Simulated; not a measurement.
# MgSi3: structure types compared, part 3 of 4

2 trial structures of MgSi3 are relaxed, then compared.

DFT PBE, scalar-relativistic, plane waves, PAW. Earlier steps stand in the parts before.

**5. Candidate B: A15 type (Pm-3n, No. 223)**

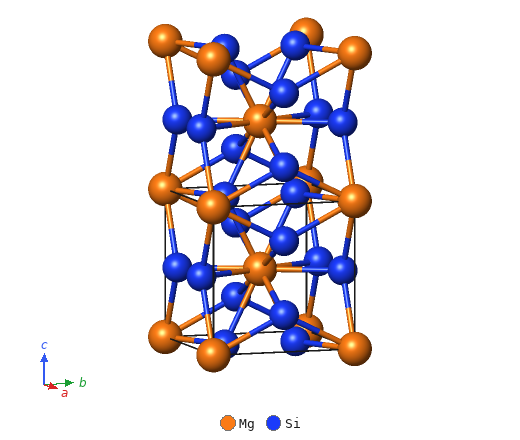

The start of candidate B, seen slightly off an axis (magnesium orange, silicon blue); 1×1×2 cells, with atoms on the faces drawn twice.

```
Mg Si
1.0
     5.08204    0.00000    0.00000
     0.00000    5.08204    0.00000
     0.00000    0.00000    5.08204
Mg Si
2 6
Direct
  0.00000 0.00000 0.00000
  0.50000 0.50000 0.50000
  0.00000 0.50000 0.25000
  0.00000 0.50000 0.75000
  0.25000 0.00000 0.50000
  0.75000 0.00000 0.50000
  0.50000 0.75000 0.00000
  0.50000 0.25000 0.00000
```

**6. Quick check of gap, pressure and forces (candidate B)**

The input, input.yaml:

```yaml
crystal:
  lattice:
    - [5.0820358622, 0.0, 0.0]
    - [0.0, 5.0820358622, 0.0]
    - [0.0, 0.0, 5.0820358622]
  atoms:
    - { symbol: Mg, position: [0.0, 0.0, 0.0] }
    - { symbol: Mg, position: [0.5, 0.5, 0.5] }
    - { symbol: Si, position: [0.0, 0.5, 0.25] }
    - { symbol: Si, position: [0.0, 0.5, 0.75] }
    - { symbol: Si, position: [0.25, 0.0, 0.5] }
    - { symbol: Si, position: [0.75, 0.0, 0.5] }
    - { symbol: Si, position: [0.5, 0.75, 0.0] }
    - { symbol: Si, position: [0.5, 0.25, 0.0] }
basis:
  ecutwfc: 420
kpoints:
  mp_grid: { grid: [4, 4, 4] }
hamiltonian:
  xc: pbe
scf:
  occupations: { method: gaussian, width: 0.1 }
  lower_state_search: "off"
output:
  forces: true
  stress: true
  eigenvalues: true
```

Command:

```
dft run input.yaml --threads 1 --pin off --max-ram 2560MiB --backend cpu --events-out ev --progress --plain --runs-dir out
```

What it wrote, shortened:

```text
Warning: RAYON_NUM_THREADS=1 ignored (pool sized by the plan → 1); use --threads N
[...]
Pseudopotentials: kind: paw
Pseudopotential: Mg, paw, valence charge 10, recommended cutoff 420 eV (normal), Mg.paw
Pseudopotential: Si, paw, valence charge 4, recommended cutoff 420 eV (normal), Si.paw
Functional definition: PBE
[...]
Crystal: 8 atoms, lattice volume = 131.254 Å³
[...]
  atom   5  Si     0.00000000     0.00000000     0.00000000
  atom   6  Si    -0.00000000    -0.00000000     0.00000000
  atom   7  Si    -0.00000000    -0.00000000     0.00000000
  atom   8  Si     0.00000000    -0.00000000     0.00000000
[...]
--- Stress (GPa, compression-positive) ---
        0.014766       0.000000       0.000000
        0.000000       0.014766       0.000000
        0.000000       0.000000       0.014766
  P = ⅓ Tr σ = 0.0148 GPa (0.148 kbar)
--- Band table (eV; the first three rows and the last of 10) ---
[...]
```

Wall time 2.5 s (1 thread of Arm Neoverse V2, shared host); peak memory 0.34 GiB.

The probe gives pressure 0.0 GPa, largest force 0.00 eV/Å, gap on this mesh none (metal). The gap decides the next run's mesh: 8×8×8 points.

**7. Relaxing cell and atoms (candidate B)**

input.yaml: that of step 6 with these lines changed.

```diff
@@ -17,3 +17,3 @@
 kpoints:
-  mp_grid: { grid: [4, 4, 4] }
+  mp_grid: { grid: [8, 8, 8] }
 hamiltonian:
@@ -22,3 +22,2 @@
   occupations: { method: gaussian, width: 0.1 }
-  lower_state_search: "off"
 output:
@@ -27 +26,6 @@
   eigenvalues: true
+relax:
+  adjacent_minimum: "off"
+  f_tol: 0.01
+  max_steps: 80
+  cell: { stress_tol: 0.05 }
```

Command:

```
dft run input.yaml --threads 1 --pin off --max-ram 2560MiB --backend cpu --events-out ev --progress --plain --runs-dir out
```

What it wrote:

```text
Warning: RAYON_NUM_THREADS=1 ignored (pool sized by the plan → 1); use --threads N
[... 9 set-up lines as earlier in the session ...]
Crystal: 8 atoms, lattice volume = 131.254 Å³
Basis set: ecut = 420 eV, 2553 PW (Γ), exchange–correlation on 72×72×72 points (8 copies of the dense FFT grid, shifted against one another)
Bands: 30, of which v1, the nominal top of the filled ones, is band 22 counted from 1 (21 counted from 0)
Symmetry: 48 space group operations
Space group: Pm-3n (ITA 223), of the structure as read, at distance tolerance 5.1e-5 Å
k-points: 35 of 512
[... 8 set-up lines as earlier in the session ...]
SCF iter   1: F=—  HF=-7659.381163 eV  |F-HF|=—  |Δ(HF+E_count)|=         —  Δρ=1.64e-3  dr2=2.60e-3  ethr=1.77e-3  ⟨swp⟩=7.5  Hψ=5285  notcnv=0
preconditioner: auto → Kerker (q_TF=auto, 2.274 Å⁻¹)  [metal: Δε(μ)=0.077 eV  Ē_g=7.146 eV  σ=0.100 eV  W_gap=0.40  n_scr=26 (ndim 8)  ℏωp=17.2 eV  f_vac=0.000  D(μ)=3.38/eV (n_scr^D=26)]
SCF iter   2: F=—  HF=-7659.380960 eV  |F-HF|=—  |Δ(HF+E_count)|=   2.03e-4  Δρ=9.98e-4  dr2=1.04e-3  ethr=5.92e-6  ⟨swp⟩=2.0  Hψ=1901  notcnv=0  defer=2
SCF iter   3: F=—  HF=-7659.381149 eV  |F-HF|=—  |Δ(HF+E_count)|=   1.89e-4  Δρ=2.69e-4  dr2=6.27e-5  ethr=2.35e-6  ⟨swp⟩=2.0  Hψ=1721  notcnv=0  defer=2
SCF iter   4: F=—  HF=-7659.381095 eV  |F-HF|=—  |Δ(HF+E_count)|=   5.44e-5  Δρ=8.64e-5  dr2=6.45e-6  ethr=1.42e-7  ⟨swp⟩=2.0  Hψ=1242  notcnv=0  defer=2
SCF iter   5: F=—  HF=-7659.381092 eV  |F-HF|=—  |Δ(HF+E_count)|=   2.48e-6  Δρ=2.67e-5  dr2=6.53e-7  ethr=1.47e-8  ⟨swp⟩=2.0  Hψ=1715  notcnv=0  defer=2
SCF iter   6: F=-7659.381091 eV  HF=-7659.381092 eV  |F-HF|=7.32e-8  |Δ(HF+E_count)|=   6.22e-7  Δρ=7.64e-6  dr2=4.54e-8  ethr=2.27e-10  ⟨swp⟩=7.8  Hψ=4733  notcnv=0
SCF 1 converged in 6 iterations: F = -7659.381091 eV  dr2 = 4.54e-8
relax step   1: F+E_penalty+E_count = -7659.38109143 eV  Δ(F+E_penalty+E_count) = +0.000e0 eV  max|allowed force component| = 1.793e-17 eV/Å  Δτ_max = 0.0000 Å  P = -0.187 GPa  Ω = 131.254 Å³  (6 SCF iters, dr2 threshold 1.00e-7 eV, accepted)
Crystal: 8 atoms, lattice volume = 130.895 Å³
Basis set: ecut = 420 eV, 2517 PW (Γ), exchange–correlation on 72×72×72 points (8 copies of the dense FFT grid, shifted against one another)
[... 2 set-up lines as earlier in the session ...]
iter 1 solved again at ethr=1.69e-8 eV; its pass at ethr=3.10e-3 eV (dr2=7.46e-6 eV) is discarded
SCF iter   1: F=—  HF=-7659.381361 eV  |F-HF|=—  |Δ(HF+E_count)|=         —  Δρ=8.40e-5  dr2=8.51e-6  ethr=1.69e-8  ⟨swp⟩=2.3  Hψ=5465  notcnv=0
preconditioner: auto → Kerker (q_TF=auto, 2.275 Å⁻¹)  [metal: Δε(μ)=0.075 eV  Ē_g=7.158 eV  σ=0.100 eV  W_gap=0.39  n_scr=26 (ndim 8)  ℏωp=17.2 eV  f_vac=0.000  D(μ)=3.36/eV (n_scr^D=26)]
SCF iter   2: F=—  HF=-7659.381344 eV  |F-HF|=—  |Δ(HF+E_count)|=   1.64e-5  Δρ=5.22e-5  dr2=3.35e-6  ethr=1.69e-8  ⟨swp⟩=1.0  Hψ=1050  notcnv=0
SCF iter   3: F=-7659.381343 eV  HF=-7659.381343 eV  |F-HF|=1.66e-8  |Δ(HF+E_count)|=   1.55e-6  Δρ=3.67e-6  dr2=1.49e-8  ethr=1.98e-10  ⟨swp⟩=3.5  Hψ=4296  notcnv=0
SCF 2 converged in 3 iterations: F = -7659.381343 eV  dr2 = 1.49e-8
relax step   2: F+E_penalty+E_count = -7659.38134264 eV  Δ(F+E_penalty+E_count) = -2.512e-4 eV  max|allowed force component| = 6.765e-17 eV/Å  Δτ_max = 0.0000 Å  P = -0.003 GPa  Ω = 130.895 Å³  energy of the carried Pulay correction = +3.844e-5 eV  (3 SCF iters, dr2 threshold 8.71e-8 eV, accepted)
[... 1 set-up line as earlier in the session ...]
iter 1 solved again at ethr=3.81e-8 eV; its pass at ethr=3.10e-3 eV (dr2=1.68e-5 eV) is discarded
SCF iter   1: F=—  HF=-7659.381317 eV  |F-HF|=—  |Δ(HF+E_count)|=         —  Δρ=5.37e-6  dr2=3.14e-8  ethr=3.81e-8  ⟨swp⟩=3.4  Hψ=8036  notcnv=0
SCF iter   2: F=—  HF=-7659.381304 eV  |F-HF|=—  |Δ(HF+E_count)|=   1.25e-5  Δρ=2.64e-6  dr2=6.20e-9  ethr=7.15e-11  ⟨swp⟩=2.2  Hψ=1848  notcnv=0
SCF iter   3: F=—  HF=-7659.381304 eV  |F-HF|=—  |Δ(HF+E_count)|=   2.06e-9  Δρ=1.40e-6  dr2=2.00e-9  ethr=1.41e-11  ⟨swp⟩=1.0  Hψ=1050  notcnv=0
SCF iter   4: F=-7659.381304 eV  HF=-7659.381304 eV  |F-HF|=1.46e-11  |Δ(HF+E_count)|=  6.33e-10  Δρ=1.46e-7  dr2=2.85e-11  ethr=1.00e-12  ⟨swp⟩=4.2  Hψ=4492  notcnv=0
SCF 3 converged in 4 iterations: F = -7659.381304 eV  dr2 = 2.85e-11
relax step   3: F+E_penalty+E_count = -7659.38130442 eV  Δ(F+E_penalty+E_count) = +3.821e-5 eV  max|allowed force component| = 8.674e-17 eV/Å  Δτ_max = 0.0000 Å  P = -0.003 GPa  Ω = 130.895 Å³  stress off target by 3.47e-3 GPa  SCF on the basis re-selected at this cell (its energy is not comparable with the rows above)  (4 SCF iters)
basis re-selected at this cell: Δ(F+E_penalty+E_count) = +3.821e-5 eV, ΔP = -0.001 GPa vs the last step (what re-selecting the basis moved, of the pressure what is left beyond the Pulay correction that the steps carried, after the strain that the cell walked since its last selection, with what the two solves' SCF thresholds leave and, on support functions, any second-order correction that the steps lacked; it is no measure of the basis error at this ecutwfc). This SCF's stress stands 3.47e-3 GPa from its target on what of the cell is left free (relax.cell.stress_tol is 5.00e-2 GPa) and its largest allowed force component is 8.67e-17 eV/Å (relax.f_tol is 1.00e-2 eV/Å): within both
SCF converged after 4 iterations
Free energy (F): -7659.381304 eV
Harris-Foulkes:  -7659.381304 eV  (|F-HF|=1.46e-11)
Internal energy: -7659.364498 eV  (E = F + TS)
E sigma→0 (E₀):  -7659.372901 eV
Entropy (-TS):   -0.016807 eV (-2.101 meV/atom)
Fermi energy:    8.957964 eV
--- Per-component energies (eV) ---
  E_band       = -560.048943
  E_kinetic    = 389.602620
  E_local      = -3416.524564  (includes V_loc(G=0)·N_el)
  E_nonlocal   = 344.719086
  E_hartree    = 1272.789471
  E_xc         = -391.121686
  E_vxc        = -357.703604  (∫ρ·V_xc dr)
  E_paw        = -3656.711606  (= ΣΔE_a)
  E_vpaw       = -65.721700  (= ΣTr[D̂ρ^β])
  E_aug_tail   = 0.000029  (compensation charges beyond the density's cutoff)
  E_ewald      = -2202.117847
  E_smearing   = -0.016807  (= −TS)
  E_closure    = 0.000000  (closes the sum)
  Σ components = -7659.381304   (vs F -7659.381304, Δ=0.00e0)
--- Forces (eV/Å), atoms counted from 1 ---
  atom   1  Mg    -0.00000000     0.00000000     0.00000000
  atom   2  Mg    -0.00000000     0.00000000     0.00000000
  atom   3  Si     0.00000000    -0.00000000    -0.00000000
  atom   4  Si    -0.00000000     0.00000000     0.00000000
  atom   5  Si     0.00000000     0.00000000     0.00000000
  atom   6  Si    -0.00000000    -0.00000000    -0.00000000
  atom   7  Si     0.00000000     0.00000000     0.00000000
  atom   8  Si    -0.00000000    -0.00000000     0.00000000
  max |Σ_I F_I| component: 2.08e-17 eV/Å
--- Stress (GPa, compression-positive) ---
       -0.003471      -0.000000      -0.000000
       -0.000000      -0.003471       0.000000
       -0.000000       0.000000      -0.003471
  P = ⅓ Tr σ = -0.0035 GPa (-0.035 kbar)
--- Band table (eV; the first three rows and the last of 35) ---
  k-point 0: bands = ["-66.8429", "-66.8429", "-33.6002", "-33.6002", "-33.6002", "-33.5998", "-33.5998", "-33.5998", "-3.5545", "0.6140", "0.6140", "2.4822", "2.4822", "2.4822", "4.2146", "5.4184", "5.4184", "6.8353", "6.8353", "6.8353", "8.0433", "8.0433", "8.0433", "8.6552", "8.6552", "8.6552", "12.1061", "12.1851", "12.1851", "12.1851"]
  k-point 1: bands = ["-66.8429", "-66.8429", "-33.6002", "-33.6002", "-33.6002", "-33.5998", "-33.5998", "-33.5998", "-3.4697", "0.1605", "0.6983", "2.5620", "2.5620", "2.7176", "4.5514", "4.8174", "5.3247", "6.3220", "6.3220", "7.6669", "7.9312", "7.9312", "8.1251", "8.5426", "9.4981", "9.4981", "11.6169", "11.6169", "11.7181", "12.1457"]
  k-point 2: bands = ["-66.8429", "-66.8429", "-33.6002", "-33.6001", "-33.6001", "-33.5999", "-33.5998", "-33.5998", "-3.2164", "-0.6754", "0.9502", "2.7990", "2.7990", "2.9741", "3.8515", "5.0419", "5.4273", "5.4273", "5.7220", "8.0962", "8.0962", "8.3700", "8.3942", "9.0343", "10.6003", "10.6003", "10.8704", "11.0023", "11.0023", "11.3394"]
  k-point 34: bands = ["-66.8429", "-66.8429", "-33.6000", "-33.6000", "-33.6000", "-33.6000", "-33.6000", "-33.6000", "0.0846", "0.0846", "0.0846", "0.0846", "0.0846", "0.0846", "2.8445", "2.8445", "10.3899", "10.3899", "10.3899", "10.3899", "10.3899", "10.3899", "10.7524", "10.7524", "10.7524", "10.7524", "10.7524", "10.7524", "10.8046", "10.8046"]
--- Relaxed structure (2 steps of the walk, 2 accepted, 1 SCFs on fresh bases) ---
  F+E_penalty+E_count = -7659.38130442 eV   max|allowed force component| = 8.674e-17 eV/Å   (the final SCF, on the basis selected at the relaxed cell)
  cell:  # Å, volume = 130.8954 Å³
    - [5.077401346082893, 3.209883240645393e-35, 4.012354050806741e-35]
    - [3.209883240645393e-35, 5.077401346082893, -1.6049416203226965e-35]
    - [8.024708101613482e-36, -1.6049416203226965e-35, 5.077401346082893]
  atoms:
    - { symbol: Mg, position: [-2.1119581555376364e-35, 9.474204809888464e-36, 5.921378006180289e-37] }
    - { symbol: Mg, position: [0.5, 0.5, 0.5] }
    - { symbol: Si, position: [1.6777237684177486e-35, 0.5, 0.25] }
    - { symbol: Si, position: [1.6777237684177483e-35, 0.5, 0.7500000000000001] }
    - { symbol: Si, position: [0.25, -6.316136539925643e-36, 0.5] }
    - { symbol: Si, position: [0.7500000000000001, 6.316136539925643e-36, 0.5] }
    - { symbol: Si, position: [0.5, 0.7500000000000001, 5.921378006180286e-37] }
    - { symbol: Si, position: [0.5, 0.25, 6.908274340543671e-36] }
```

It took 25 s on 1 thread of Arm Neoverse V2, shared host; peak memory 0.41 GiB.

Relaxation path:

```
step  E - E(step 1) (eV/cell)  largest force component (eV/Å)  pressure (GPa)  volume (Å³)
   1                   0.0000                          0.0000           -0.19       131.25
   2                  -0.0003                          0.0000            0.00       130.90
   3                  -0.0002                          0.0000            0.00       130.90
```

Step 1 is the start. Step 3 repeats the geometry before it on a plane-wave basis chosen anew for that cell, so its energy need not be comparable with the rows above.

|  | before | after | change |
| --- | --- | --- | --- |
| a (Å) | 5.082 | 5.077 | -0.1 % |
| b (Å) | 5.082 | 5.077 | -0.1 % |
| c (Å) | 5.082 | 5.077 | -0.1 % |
| volume (Å³/atom) | 16.41 | 16.36 | -0.3 % |
| shortest distance (Å) | 2.541 | 2.539 | -0.1 % |
| space group (0.01 Å) | Pm-3n | Pm-3n | same |

The run keeps the 48 symmetry operations of the start, so it could not have lowered the symmetry.

**8. Reference for the rattle test (candidate B)**

input.yaml: that of step 7 with these lines changed.

```diff
@@ -2,5 +2,5 @@
   lattice:
-    - [5.0820358622, 0.0, 0.0]
-    - [0.0, 5.0820358622, 0.0]
-    - [0.0, 0.0, 5.0820358622]
+    - [5.0774013461, 0.0, 0.0]
+    - [0.0, 5.0774013461, 0.0]
+    - [0.0, 0.0, 5.0774013461]
   atoms:
@@ -17,3 +17,3 @@
 kpoints:
-  mp_grid: { grid: [8, 8, 8] }
+  mp_grid: { grid: [6, 6, 6] }
 hamiltonian:
@@ -26,6 +26 @@
   eigenvalues: true
-relax:
-  adjacent_minimum: "off"
-  f_tol: 0.01
-  max_steps: 80
-  cell: { stress_tol: 0.05 }
```

Command:

```
dft run input.yaml --threads 1 --pin off --max-ram 2560MiB --backend cpu --events-out ev --progress --plain --runs-dir out
```

What it wrote, shortened:

```text
Warning: RAYON_NUM_THREADS=1 ignored (pool sized by the plan → 1); use --threads N
[...]
[... 4 set-up lines as earlier in the session ...]
[...]
Crystal: 8 atoms, lattice volume = 130.895 Å³
[...]
  atom   5  Si     0.00000000     0.00000000    -0.00000000
  atom   6  Si    -0.00000000    -0.00000000     0.00000000
  atom   7  Si     0.00000000     0.00000000     0.00000000
  atom   8  Si     0.00000000    -0.00000000     0.00000000
[...]
--- Stress (GPa, compression-positive) ---
       -0.122610      -0.000000       0.000000
       -0.000000      -0.122610       0.000000
        0.000000       0.000000      -0.122610
  P = ⅓ Tr σ = -0.1226 GPa (-1.226 kbar)
--- Band table (eV; the first three rows and the last of 20) ---
[...]
```

Wall time 4.5 s (1 thread of Arm Neoverse V2, shared host); peak memory 0.36 GiB.

[end of part 3 of 4]
